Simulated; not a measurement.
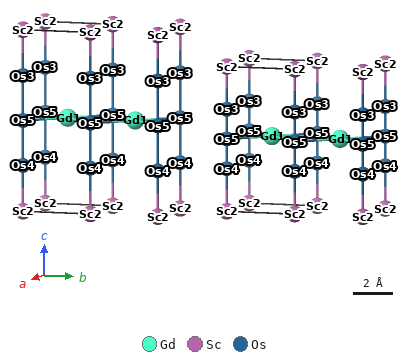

Two geometries of solid GdScOs3 (a generated structure, set up in P4/mmm) (coarse preliminary run), drawn at one scale. One is the start of a relaxation, the other its converged end. The picture is a ball-and-stick view of the cell of the calculation, repeated 1 × 2 × 1 with one cell outlined, seen slightly off an axis.

Method: DFT PBE, scalar-relativistic, plane waves, PAW. Set-up: plane-wave cutoff 420 eV; k-point mesh 4 × 4 × 2; occupations gaussian; smearing width 0.1 eV; collinear spin; cell and atoms relaxed; force threshold 0.04 eV/Å; at most 70 steps.

Question: Which one is relaxed?

Answer: The left one is the relaxed one. Over 10 accepted moves (12 points after the start) the energy falls by 45.171 eV per cell of the calculation. Largest force component: 110 eV/Å at the start, 0.011 eV/Å at the end. Pressure: 196.16 GPa at the start and −0.06 GPa at the end. The SCF was repeated twice at an unchanged geometry on a basis and grid sized afresh for the cell, which shifted the energy by 0.178 eV per cell of the calculation at most. The largest moves relative to the cell, 0.41 Å, are those of Os3 and Os4. Os3 goes along +c. Gd and Sc stay in place. The volume changes by +23.3 %, with a = b 3.754 → 3.723 Å (−0.8 %), c 7.650 → 9.591 Å (+25.4 %). Near-neighbour distances that change, for instance: Os3–Os5 1.567 → 2.375 Å, Gd1–Os3 3.083 → 3.546 Å, Sc2–Os3 2.258 → 2.420 Å, Gd1–Os5 2.655 → 2.633 Å. The space group stays P4/mmm (No. 123).

Limits of the set-up: the k-point mesh is coarse for a cell with partly filled bands.

Timing: the PBE cell relaxation behind this (5 atoms in its input) took 4.1 min on one thread of Intel Xeon Platinum 8259CL (Skylake/Cascade Lake), with a peak memory of 0.59 GiB. Launch command: `dft run input.yaml --threads 1 --pin off --max-ram 2560MiB --backend cpu --events-out ev --progress --plain --runs-dir out`. The host was shared, so the time is rough. The program was a development build.
